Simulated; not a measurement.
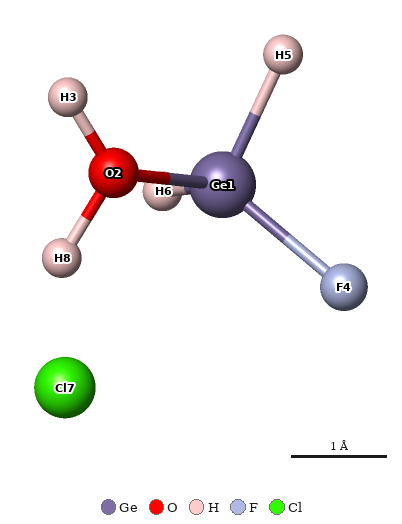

*The structure as given in the input (ball-and-stick view, seen at a tilt; atoms are numbered from 1 in the order of the input). Sticks mark near contacts.*

Bond lengths as drawn: F–Ge 1.71 Å, Ge–H 1.51 to 1.53 Å, Ge–O 1.92 Å and H–O 0.96 to 1.06 Å.

**GeH₄ClOF: molecular dynamics (part 1 of 4)**

GeH₄ClOF, computed with RKS BHLYP-D4/def2-SVP.

It belongs to a series of runs on one base structure; here: dynamics from the highest image of the converged band. Figures and captions count atoms from 1; the log counts them from 0 in places.

### The input
```yaml
crystal:
  periodic: [false, false, false]
  atoms:
    - { symbol: Ge, position_ang: [0.048089, -0.118639, -0.054614] }
    - { symbol: O, position_ang: [-0.01452, -0.170118, 1.866046] }
    - { symbol: H, position_ang: [-0.811345, 0.005288, 2.372345] }
    - { symbol: F, position_ang: [1.60402, 0.405919, -0.532841] }
    - { symbol: H, position_ang: [-0.774583, 1.174614, -0.124116] }
    - { symbol: H, position_ang: [-0.600667, -1.241442, -0.830048] }
    - { symbol: Cl, position_ang: [1.298673, -2.28169, 1.026397] }
    - { symbol: H, position_ang: [0.473632, -1.105435, 1.991329] }
basis:
  gaussian: { orbitals: def2-SVP }
hamiltonian:
  xc: { name: BHLYP }
  dispersion: d4
md:
  timestep: 0.5
  n_steps: 200
  ensemble: nve
  temperature: 300.0
  initial_velocities: maxwell_boltzmann
  seed: 5650
```

Hardware: 2 threads of Arm Neoverse V2, 24 GiB of memory available, shared host.

Launch command:
```bash
dft run input.yaml --threads 2 --pin off --max-ram 3072MiB --backend cpu --events-out ev --progress --plain --runs-dir out
```

### Log
```
Engine: dft, aarch64-unknown-linux-gnu
Functional definition: BHLYP
  parameter a = 0.5
  exchange = (1 - a)*b88_x + a*exact_x
  correlation = lyp_c
1009 factors; integrals over basis functions are off by at most 3.6e-4 eV
mean field evaluation 1: about -73849.7252 eV, gradient 4.5e1 eV
mean field evaluation 2: about -73849.0458 eV, gradient 5.2e1 eV
mean field evaluation 4: about -73853.1915 eV, gradient 1.1e0 eV
mean field evaluation 8: about -73853.2219 eV, gradient 3.8e-2 eV
mean field -73853.22186635 eV, -2714.0558440766 hartree, gradient 8.9e-5 eV, S^2 0.000000; 0 other end points of the search recorded, 0 dependent functions left out
the calculation of the forces begins
reference -73853.22201750 eV, -2714.0558496312 hartree; 35, 35 occupied and 63, 63 virtual orbitals, 1009 factors
md step     0: t =     0.00 fs  T =   300.0 K  F+E_penalty+E_count = -73853.42130642 eV  E_kin = 0.232668 eV  conserved = -73853.18863843 eV  (25 SCF iters)
these checks for a lower state are left out or cut short: starts, cluster_reference, orbital_swaps, neighbouring_geometries, increment
1009 factors; integrals over basis functions are off by at most 3.6e-4 eV
mean field evaluation 16: about -73853.1899 eV, gradient 9.8e-1 eV
mean field -73853.22014844 eV, -2714.0557809444 hartree, gradient 1.5e-5 eV, S^2 0.000000; 0 other end points of the search recorded, 0 dependent functions left out
the calculation of the forces begins
reference -73853.22029967 eV, -2714.0557865023 hartree; 35, 35 occupied and 63, 63 virtual orbitals, 1009 factors
md step     1: t =     0.50 fs  T =   297.8 K  F+E_penalty+E_count = -73853.41954421 eV  E_kin = 0.230948 eV  conserved = -73853.18859636 eV  (32 SCF iters)
[... from here on the SCF iterations and repeated set-up lines of each step are left out, up to the last step ...]
md step     2: t =     1.00 fs  T =   291.9 K  F+E_penalty+E_count = -73853.41489871 eV  E_kin = 0.226390 eV  conserved = -73853.18850870 eV  (32 SCF iters)
md step     3: t =     1.50 fs  T =   284.0 K  F+E_penalty+E_count = -73853.40868091 eV  E_kin = 0.220264 eV  conserved = -73853.18841688 eV  (32 SCF iters)
md step     4: t =     2.00 fs  T =   275.8 K  F+E_penalty+E_count = -73853.40227224 eV  E_kin = 0.213907 eV  conserved = -73853.18836518 eV  (32 SCF iters)
md step     5: t =     2.50 fs  T =   268.3 K  F+E_penalty+E_count = -73853.39645761 eV  E_kin = 0.208086 eV  conserved = -73853.18837176 eV  (32 SCF iters)
md step     6: t =     3.00 fs  T =   261.4 K  F+E_penalty+E_count = -73853.39115061 eV  E_kin = 0.202733 eV  conserved = -73853.18841724 eV  (32 SCF iters)
md step     7: t =     3.50 fs  T =   254.3 K  F+E_penalty+E_count = -73853.38567981 eV  E_kin = 0.197219 eV  conserved = -73853.18846044 eV  (33 SCF iters)
md step     8: t =     4.00 fs  T =   246.2 K  F+E_penalty+E_count = -73853.37940629 eV  E_kin = 0.190939 eV  conserved = -73853.18846731 eV  (32 SCF iters)
md step     9: t =     4.50 fs  T =   237.0 K  F+E_penalty+E_count = -73853.37224453 eV  E_kin = 0.183815 eV  conserved = -73853.18842910 eV  (33 SCF iters)
md step    10: t =     5.00 fs  T =   227.5 K  F+E_penalty+E_count = -73853.36479791 eV  E_kin = 0.176435 eV  conserved = -73853.18836315 eV  (33 SCF iters)
md step    11: t =     5.50 fs  T =   218.9 K  F+E_penalty+E_count = -73853.35809901 eV  E_kin = 0.169800 eV  conserved = -73853.18829866 eV  (32 SCF iters)
md step    12: t =     6.00 fs  T =   212.6 K  F+E_penalty+E_count = -73853.35315543 eV  E_kin = 0.164894 eV  conserved = -73853.18826173 eV  (32 SCF iters)
md step    13: t =     6.50 fs  T =   209.2 K  F+E_penalty+E_count = -73853.35053658 eV  E_kin = 0.162271 eV  conserved = -73853.18826525 eV  (33 SCF iters)
md step    14: t =     7.00 fs  T =   208.7 K  F+E_penalty+E_count = -73853.35016913 eV  E_kin = 0.161865 eV  conserved = -73853.18830384 eV  (32 SCF iters)
md step    15: t =     7.50 fs  T =   210.2 K  F+E_penalty+E_count = -73853.35141723 eV  E_kin = 0.163060 eV  conserved = -73853.18835723 eV  (27 SCF iters)
md step    16: t =     8.00 fs  T =   212.8 K  F+E_penalty+E_count = -73853.35342005 eV  E_kin = 0.165026 eV  conserved = -73853.18839360 eV  (32 SCF iters)
md step    17: t =     8.50 fs  T =   215.6 K  F+E_penalty+E_count = -73853.35558688 eV  E_kin = 0.167202 eV  conserved = -73853.18838446 eV  (32 SCF iters)
md step    18: t =     9.00 fs  T =   218.8 K  F+E_penalty+E_count = -73853.35803983 eV  E_kin = 0.169720 eV  conserved = -73853.18831959 eV  (32 SCF iters)
md step    19: t =     9.50 fs  T =   223.8 K  F+E_penalty+E_count = -73853.36176537 eV  E_kin = 0.173547 eV  conserved = -73853.18821799 eV  (32 SCF iters)
md step    20: t =    10.00 fs  T =   232.3 K  F+E_penalty+E_count = -73853.36831705 eV  E_kin = 0.180194 eV  conserved = -73853.18812299 eV  (32 SCF iters)
md step    21: t =    10.50 fs  T =   246.4 K  F+E_penalty+E_count = -73853.37915541 eV  E_kin = 0.191076 eV  conserved = -73853.18807927 eV  (33 SCF iters)
md step    22: t =    11.00 fs  T =   266.7 K  F+E_penalty+E_count = -73853.39497805 eV  E_kin = 0.206872 eV  conserved = -73853.18810563 eV  (32 SCF iters)
md step    23: t =    11.50 fs  T =   293.0 K  F+E_penalty+E_count = -73853.41544340 eV  E_kin = 0.227258 eV  conserved = -73853.18818515 eV  (32 SCF iters)
md step    24: t =    12.00 fs  T =   323.8 K  F+E_penalty+E_count = -73853.43942326 eV  E_kin = 0.251139 eV  conserved = -73853.18828472 eV  (32 SCF iters)
md step    25: t =    12.50 fs  T =   357.3 K  F+E_penalty+E_count = -73853.46552112 eV  E_kin = 0.277139 eV  conserved = -73853.18838171 eV  (32 SCF iters)
md step    26: t =    13.00 fs  T =   391.9 K  F+E_penalty+E_count = -73853.49244234 eV  E_kin = 0.303962 eV  conserved = -73853.18848023 eV  (32 SCF iters)
md step    27: t =    13.50 fs  T =   426.0 K  F+E_penalty+E_count = -73853.51896649 eV  E_kin = 0.330361 eV  conserved = -73853.18860525 eV  (33 SCF iters, 3 dispersion substeps)
md step    28: t =    14.00 fs  T =   457.5 K  F+E_penalty+E_count = -73853.54360386 eV  E_kin = 0.354825 eV  conserved = -73853.18877915 eV  (32 SCF iters, 3 dispersion substeps)
md step    29: t =    14.50 fs  T =   483.9 K  F+E_penalty+E_count = -73853.56428319 eV  E_kin = 0.375290 eV  conserved = -73853.18899358 eV  (33 SCF iters, 3 dispersion substeps)
md step    30: t =    15.00 fs  T =   502.0 K  F+E_penalty+E_count = -73853.57848762 eV  E_kin = 0.389298 eV  conserved = -73853.18919006 eV  (33 SCF iters, 3 dispersion substeps)
md step    31: t =    15.50 fs  T =   509.1 K  F+E_penalty+E_count = -73853.58411781 eV  E_kin = 0.394853 eV  conserved = -73853.18926474 eV  (32 SCF iters, 3 dispersion substeps)
md step    32: t =    16.00 fs  T =   505.3 K  F+E_penalty+E_count = -73853.58098303 eV  E_kin = 0.391870 eV  conserved = -73853.18911341 eV  (27 SCF iters, 3 dispersion substeps)
md step    33: t =    16.50 fs  T =   494.5 K  F+E_penalty+E_count = -73853.57223288 eV  E_kin = 0.383521 eV  conserved = -73853.18871226 eV  (33 SCF iters, 3 dispersion substeps)
md step    34: t =    17.00 fs  T =   485.3 K  F+E_penalty+E_count = -73853.56455214 eV  E_kin = 0.376363 eV  conserved = -73853.18818872 eV  (33 SCF iters, 3 dispersion substeps)
md step    35: t =    17.50 fs  T =   487.9 K  F+E_penalty+E_count = -73853.56616800 eV  E_kin = 0.378372 eV  conserved = -73853.18779589 eV  (33 SCF iters, 3 dispersion substeps)
md step    36: t =    18.00 fs  T =   509.7 K  F+E_penalty+E_count = -73853.58309677 eV  E_kin = 0.395330 eV  conserved = -73853.18776710 eV  (33 SCF iters, 3 dispersion substeps)
md step    37: t =    18.50 fs  T =   551.3 K  F+E_penalty+E_count = -73853.61574398 eV  E_kin = 0.427592 eV  conserved = -73853.18815174 eV  (33 SCF iters, 3 dispersion substeps)
md step    38: t =    19.00 fs  T =   605.3 K  F+E_penalty+E_count = -73853.65820174 eV  E_kin = 0.469424 eV  conserved = -73853.18877765 eV  (33 SCF iters, 3 dispersion substeps)
md step    39: t =    19.50 fs  T =   659.4 K  F+E_penalty+E_count = -73853.70076215 eV  E_kin = 0.511385 eV  conserved = -73853.18937697 eV  (33 SCF iters, 3 dispersion substeps)
md step    40: t =    20.00 fs  T =   701.7 K  F+E_penalty+E_count = -73853.73393245 eV  E_kin = 0.544192 eV  conserved = -73853.18974001 eV  (33 SCF iters, 3 dispersion substeps)
md step    41: t =    20.50 fs  T =   724.5 K  F+E_penalty+E_count = -73853.75169465 eV  E_kin = 0.561903 eV  conserved = -73853.18979117 eV  (33 SCF iters, 3 dispersion substeps)
md step    42: t =    21.00 fs  T =   726.2 K  F+E_penalty+E_count = -73853.75281284 eV  E_kin = 0.563239 eV  conserved = -73853.18957349 eV  (33 SCF iters, 3 dispersion substeps)
md step    43: t =    21.50 fs  T =   710.6 K  F+E_penalty+E_count = -73853.74031687 eV  E_kin = 0.551126 eV  conserved = -73853.18919122 eV  (33 SCF iters, 3 dispersion substeps)
md step    44: t =    22.00 fs  T =   684.9 K  F+E_penalty+E_count = -73853.71995768 eV  E_kin = 0.531199 eV  conserved = -73853.18875912 eV  (33 SCF iters, 3 dispersion substeps)
md step    45: t =    22.50 fs  T =   657.7 K  F+E_penalty+E_count = -73853.69842155 eV  E_kin = 0.510051 eV  conserved = -73853.18837103 eV  (33 SCF iters, 3 dispersion substeps)
md step    46: t =    23.00 fs  T =   636.6 K  F+E_penalty+E_count = -73853.68181004 eV  E_kin = 0.493720 eV  conserved = -73853.18808990 eV  (33 SCF iters, 3 dispersion substeps)
md step    47: t =    23.50 fs  T =   627.5 K  F+E_penalty+E_count = -73853.67458914 eV  E_kin = 0.486641 eV  conserved = -73853.18794824 eV  (33 SCF iters, 3 dispersion substeps)
md step    48: t =    24.00 fs  T =   633.2 K  F+E_penalty+E_count = -73853.67902683 eV  E_kin = 0.491072 eV  conserved = -73853.18795466 eV  (33 SCF iters, 3 dispersion substeps)
md step    49: t =    24.50 fs  T =   653.6 K  F+E_penalty+E_count = -73853.69504343 eV  E_kin = 0.506943 eV  conserved = -73853.18810057 eV  (26 SCF iters, 3 dispersion substeps)
md step    50: t =    25.00 fs  T =   686.0 K  F+E_penalty+E_count = -73853.72036570 eV  E_kin = 0.531999 eV  conserved = -73853.18836711 eV  (32 SCF iters, 3 dispersion substeps)
md step    51: t =    25.50 fs  T =   724.8 K  F+E_penalty+E_count = -73853.75086095 eV  E_kin = 0.562128 eV  conserved = -73853.18873339 eV  (32 SCF iters, 3 dispersion substeps)
md step    52: t =    26.00 fs  T =   763.0 K  F+E_penalty+E_count = -73853.78094472 eV  E_kin = 0.591772 eV  conserved = -73853.18917230 eV  (32 SCF iters, 3 dispersion substeps)
md step    53: t =    26.50 fs  T =   792.3 K  F+E_penalty+E_count = -73853.80411261 eV  E_kin = 0.614485 eV  conserved = -73853.18962762 eV  (32 SCF iters, 3 dispersion substeps)
md step    54: t =    27.00 fs  T =   804.5 K  F+E_penalty+E_count = -73853.81392815 eV  E_kin = 0.623950 eV  conserved = -73853.18997784 eV  (31 SCF iters, 3 dispersion substeps)
md step    55: t =    27.50 fs  T =   794.2 K  F+E_penalty+E_count = -73853.80596078 eV  E_kin = 0.615935 eV  conserved = -73853.19002543 eV  (31 SCF iters, 3 dispersion substeps)
md step    56: t =    28.00 fs  T =   762.1 K  F+E_penalty+E_count = -73853.78067798 eV  E_kin = 0.591085 eV  conserved = -73853.18959272 eV  (31 SCF iters, 3 dispersion substeps)
md step    57: t =    28.50 fs  T =   718.3 K  F+E_penalty+E_count = -73853.74581585 eV  E_kin = 0.557099 eV  conserved = -73853.18871681 eV  (32 SCF iters, 3 dispersion substeps)
md step    58: t =    29.00 fs  T =   680.3 K  F+E_penalty+E_count = -73853.71541754 eV  E_kin = 0.527632 eV  conserved = -73853.18778521 eV  (32 SCF iters, 3 dispersion substeps)
md step    59: t =    29.50 fs  T =   666.0 K  F+E_penalty+E_count = -73853.70385630 eV  E_kin = 0.516497 eV  conserved = -73853.18735933 eV  (32 SCF iters, 3 dispersion substeps)
md step    60: t =    30.00 fs  T =   683.2 K  F+E_penalty+E_count = -73853.71760069 eV  E_kin = 0.529872 eV  conserved = -73853.18772834 eV  (32 SCF iters, 3 dispersion substeps)
md step    61: t =    30.50 fs  T =   725.1 K  F+E_penalty+E_count = -73853.75104120 eV  E_kin = 0.562395 eV  conserved = -73853.18864661 eV  (32 SCF iters, 3 dispersion substeps)
md step    62: t =    31.00 fs  T =   774.2 K  F+E_penalty+E_count = -73853.79001804 eV  E_kin = 0.600452 eV  conserved = -73853.18956557 eV  (32 SCF iters, 3 dispersion substeps)
md step    63: t =    31.50 fs  T =   812.1 K  F+E_penalty+E_count = -73853.81987804 eV  E_kin = 0.629809 eV  conserved = -73853.19006950 eV  (32 SCF iters, 3 dispersion substeps)
md step    64: t =    32.00 fs  T =   827.5 K  F+E_penalty+E_count = -73853.83188663 eV  E_kin = 0.641814 eV  conserved = -73853.19007239 eV  (32 SCF iters, 3 dispersion substeps)
md step    65: t =    32.50 fs  T =   819.0 K  F+E_penalty+E_count = -73853.82493170 eV  E_kin = 0.635215 eV  conserved = -73853.18971698 eV  (32 SCF iters, 3 dispersion substeps)
md step    66: t =    33.00 fs  T =   792.3 K  F+E_penalty+E_count = -73853.80369004 eV  E_kin = 0.614495 eV  conserved = -73853.18919512 eV  (26 SCF iters, 3 dispersion substeps)
md step    67: t =    33.50 fs  T =   757.1 K  F+E_penalty+E_count = -73853.77579912 eV  E_kin = 0.587148 eV  conserved = -73853.18865097 eV  (32 SCF iters, 3 dispersion substeps)
md step    68: t =    34.00 fs  T =   723.9 K  F+E_penalty+E_count = -73853.74957546 eV  E_kin = 0.561404 eV  conserved = -73853.18817135 eV  (32 SCF iters, 3 dispersion substeps)
md step    69: t =    34.50 fs  T =   702.3 K  F+E_penalty+E_count = -73853.73250505 eV  E_kin = 0.544685 eV  conserved = -73853.18782044 eV  (32 SCF iters, 3 dispersion substeps)
md step    70: t =    35.00 fs  T =   699.4 K  F+E_penalty+E_count = -73853.73009928 eV  E_kin = 0.542439 eV  conserved = -73853.18765996 eV  (25 SCF iters, 3 dispersion substeps)
md step    71: t =    35.50 fs  T =   718.3 K  F+E_penalty+E_count = -73853.74485633 eV  E_kin = 0.557118 eV  conserved = -73853.18773838 eV  (25 SCF iters, 3 dispersion substeps)
md step    72: t =    36.00 fs  T =   757.4 K  F+E_penalty+E_count = -73853.77549958 eV  E_kin = 0.587435 eV  conserved = -73853.18806428 eV  (32 SCF iters, 3 dispersion substeps)
md step    73: t =    36.50 fs  T =   810.1 K  F+E_penalty+E_count = -73853.81688549 eV  E_kin = 0.628294 eV  conserved = -73853.18859196 eV  (32 SCF iters, 3 dispersion substeps)
md step    74: t =    37.00 fs  T =   865.9 K  F+E_penalty+E_count = -73853.86079138 eV  E_kin = 0.671563 eV  conserved = -73853.18922813 eV  (32 SCF iters, 3 dispersion substeps)
md step    75: t =    37.50 fs  T =   912.4 K  F+E_penalty+E_count = -73853.89749028 eV  E_kin = 0.707651 eV  conserved = -73853.18983964 eV  (32 SCF iters, 3 dispersion substeps)
md step    76: t =    38.00 fs  T =   938.3 K  F+E_penalty+E_count = -73853.91797232 eV  E_kin = 0.727724 eV  conserved = -73853.19024806 eV  (32 SCF iters, 3 dispersion substeps)
md step    77: t =    38.50 fs  T =   936.8 K  F+E_penalty+E_count = -73853.91678358 eV  E_kin = 0.726537 eV  conserved = -73853.19024659 eV  (32 SCF iters, 3 dispersion substeps)
md step    78: t =    39.00 fs  T =   909.6 K  F+E_penalty+E_count = -73853.89511600 eV  E_kin = 0.705428 eV  conserved = -73853.18968829 eV  (32 SCF iters, 3 dispersion substeps)
md step    79: t =    39.50 fs  T =   869.1 K  F+E_penalty+E_count = -73853.86269527 eV  E_kin = 0.674031 eV  conserved = -73853.18866472 eV  (32 SCF iters, 3 dispersion substeps)
md step    80: t =    40.00 fs  T =   835.9 K  F+E_penalty+E_count = -73853.83593722 eV  E_kin = 0.648317 eV  conserved = -73853.18761978 eV  (32 SCF iters, 3 dispersion substeps)
md step    81: t =    40.50 fs  T =   830.2 K  F+E_penalty+E_count = -73853.83101489 eV  E_kin = 0.643849 eV  conserved = -73853.18716560 eV  (32 SCF iters, 3 dispersion substeps)
md step    82: t =    41.00 fs  T =   860.3 K  F+E_penalty+E_count = -73853.85482657 eV  E_kin = 0.667197 eV  conserved = -73853.18762965 eV  (32 SCF iters, 3 dispersion substeps)
md step    83: t =    41.50 fs  T =   917.8 K  F+E_penalty+E_count = -73853.90046609 eV  E_kin = 0.711774 eV  conserved = -73853.18869196 eV  (26 SCF iters, 3 dispersion substeps)
md step    84: t =    42.00 fs  T =   982.2 K  F+E_penalty+E_count = -73853.95149991 eV  E_kin = 0.761767 eV  conserved = -73853.18973301 eV  (32 SCF iters, 3 dispersion substeps)
md step    85: t =    42.50 fs  T =  1032.8 K  F+E_penalty+E_count = -73853.99129125 eV  E_kin = 0.801024 eV  conserved = -73853.19026749 eV  (32 SCF iters, 3 dispersion substeps)
md step    86: t =    43.00 fs  T =  1057.7 K  F+E_penalty+E_count = -73854.01048656 eV  E_kin = 0.820276 eV  conserved = -73853.19021101 eV  (32 SCF iters, 3 dispersion substeps)
md step    87: t =    43.50 fs  T =  1055.9 K  F+E_penalty+E_count = -73854.00872029 eV  E_kin = 0.818949 eV  conserved = -73853.18977132 eV  (32 SCF iters, 3 dispersion substeps)
md step    88: t =    44.00 fs  T =  1034.9 K  F+E_penalty+E_count = -73853.99183544 eV  E_kin = 0.802621 eV  conserved = -73853.18921480 eV  (32 SCF iters, 3 dispersion substeps)
md step    89: t =    44.50 fs  T =  1004.7 K  F+E_penalty+E_count = -73853.96794866 eV  E_kin = 0.779232 eV  conserved = -73853.18871675 eV  (32 SCF iters, 3 dispersion substeps)
md step    90: t =    45.00 fs  T =   975.2 K  F+E_penalty+E_count = -73853.94467436 eV  E_kin = 0.756335 eV  conserved = -73853.18833968 eV  (32 SCF iters, 3 dispersion substeps)
md step    91: t =    45.50 fs  T =   954.0 K  F+E_penalty+E_count = -73853.92797816 eV  E_kin = 0.739894 eV  conserved = -73853.18808445 eV  (32 SCF iters, 3 dispersion substeps)
md step    92: t =    46.00 fs  T =   946.5 K  F+E_penalty+E_count = -73853.92198726 eV  E_kin = 0.734040 eV  conserved = -73853.18794761 eV  (32 SCF iters, 3 dispersion substeps)
md step    93: t =    46.50 fs  T =   955.4 K  F+E_penalty+E_count = -73853.92893497 eV  E_kin = 0.740988 eV  conserved = -73853.18794664 eV  (33 SCF iters, 3 dispersion substeps)
md step    94: t =    47.00 fs  T =   980.9 K  F+E_penalty+E_count = -73853.94884565 eV  E_kin = 0.760730 eV  conserved = -73853.18811611 eV  (33 SCF iters, 3 dispersion substeps)
md step    95: t =    47.50 fs  T =  1019.3 K  F+E_penalty+E_count = -73853.97903208 eV  E_kin = 0.790551 eV  conserved = -73853.18848094 eV  (32 SCF iters, 3 dispersion substeps)
md step    96: t =    48.00 fs  T =  1063.4 K  F+E_penalty+E_count = -73854.01378437 eV  E_kin = 0.824759 eV  conserved = -73853.18902574 eV  (33 SCF iters, 3 dispersion substeps)
md step    97: t =    48.50 fs  T =  1102.5 K  F+E_penalty+E_count = -73854.04474030 eV  E_kin = 0.855080 eV  conserved = -73853.18965991 eV  (33 SCF iters, 3 dispersion substeps)
md step    98: t =    49.00 fs  T =  1124.7 K  F+E_penalty+E_count = -73854.06244303 eV  E_kin = 0.872248 eV  conserved = -73853.19019474 eV  (32 SCF iters, 3 dispersion substeps)
md step    99: t =    49.50 fs  T =  1120.5 K  F+E_penalty+E_count = -73854.05935833 eV  E_kin = 0.868993 eV  conserved = -73853.19036574 eV  (32 SCF iters, 3 dispersion substeps)
md step   100: t =    50.00 fs  T =  1088.2 K  F+E_penalty+E_count = -73854.03387362 eV  E_kin = 0.843926 eV  conserved = -73853.18994767 eV  (26 SCF iters, 3 dispersion substeps)
md step   101: t =    50.50 fs  T =  1037.3 K  F+E_penalty+E_count = -73853.99342783 eV  E_kin = 0.804464 eV  conserved = -73853.18896349 eV  (32 SCF iters, 3 dispersion substeps)
md step   102: t =    51.00 fs  T =   987.6 K  F+E_penalty+E_count = -73853.95374908 eV  E_kin = 0.765919 eV  conserved = -73853.18783010 eV  (32 SCF iters, 3 dispersion substeps)
```
